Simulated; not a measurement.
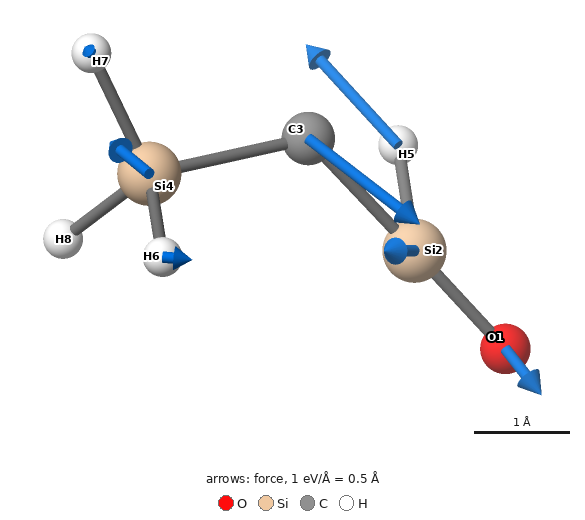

Starting geometry of CH4OSi2 with the computed forces as blue arrows. A ball-and-stick model, seen at a tilt.

The run was meant to prepare an end point of a later path (hydrogen shift) calculation, from a guessed geometry; whether the relaxed structure still is that end point isn't judged here.

The calculation used RKS BHLYP-D4/def2-SVP. Settings: no spin polarisation; force threshold 0.02 eV/Å; at most 50 steps.

What follows when this structure is relaxed?

Answer. It isn't relaxed: the largest force vector, on H atoms, is 3.20 eV/Å. The final displacements follow the starting forces only in part (cosine between the two patterns 0.36). The largest move after the best rigid fit is that of H5, 1.15 Å. By element the largest moves are H 1.15 Å, O 0.85 Å, C 0.69 Å, Si 0.26 Å. Near-neighbour distances that change, for instance: Si2–H5 1.440 → 2.372 Å, C3–H5 1.820 → 1.088 Å, Si2–C3 1.752 → 1.676 Å, C3–Si4 1.879 → 1.844 Å. New bonds form: C3–H5 (1.82 → 1.09 Å). Bonds break: Si2–H5 (1.44 → 2.37 Å). Bond angles that change, for instance: Si2–C3–Si4 126.0° → 122.1°, C3–Si4–H7 108.3° → 112.0°, C3–Si4–H6 111.1° → 107.9°. Among other motions, groups turn about C3–Si4 by about 60°. Over 14 accepted moves (16 points after the start) the energy falls by 3.675 eV. Largest force component: 3.1 eV/Å at the start, 0.012 eV/Å at the end. The line search rejected the trial steps at points 11, 15 of the run, counted from 0.

Run time: the BHLYP-D4/def2-SVP relaxation behind this (8 atoms in its input) took 51 s (wall time) on 2 threads of Arm Neoverse N1, with a peak memory of 0.16 GiB. Command: `dft run input.yaml --threads 2 --pin off --max-ram 3072MiB --backend cpu --events-out ev --progress --plain --runs-dir out`. The host was shared, and the program was a development build.
